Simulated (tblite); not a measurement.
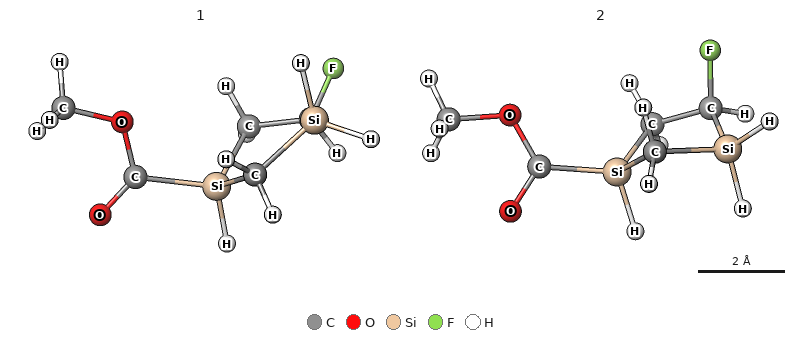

Two geometries of C5H11FO2Si2, drawn at one scale. One is the start of a relaxation, the other its converged end. The picture is a ball-and-stick view, seen from a free direction.

All numbers below come from GFN2-xTB geometry optimisation, gas phase (tblite). 

Which of the two is the end point?

Answer. Structure 1 is the relaxed one. After 176 geometry steps the energy has fallen by 19.8 kcal/mol. An H atom moves most after the best rigid fit: 2.11 Å. Largest moves by element: H 2.11 Å, F 1.18 Å, Si 0.79 Å, C 0.55 Å, O 0.48 Å. Among the contacts that change: C–Si 1.825 → 1.915 Å, C–Si 1.851 → 1.924 Å, C–O 1.262 → 1.205 Å, C–O 1.384 → 1.337 Å. Among the angles between lasting bonds that change: O–C–Si 123.0° → 110.5°, Si–C–Si 94.9° → 106.5°, H–C–H 115.2° → 105.9°. Among other motions, torsion angles change about C–Si by about 75°, C–Si by about 60°, C–C by about 55°. The run took 3.4 s on 1 thread of Arm Neoverse N1, on a shared host.
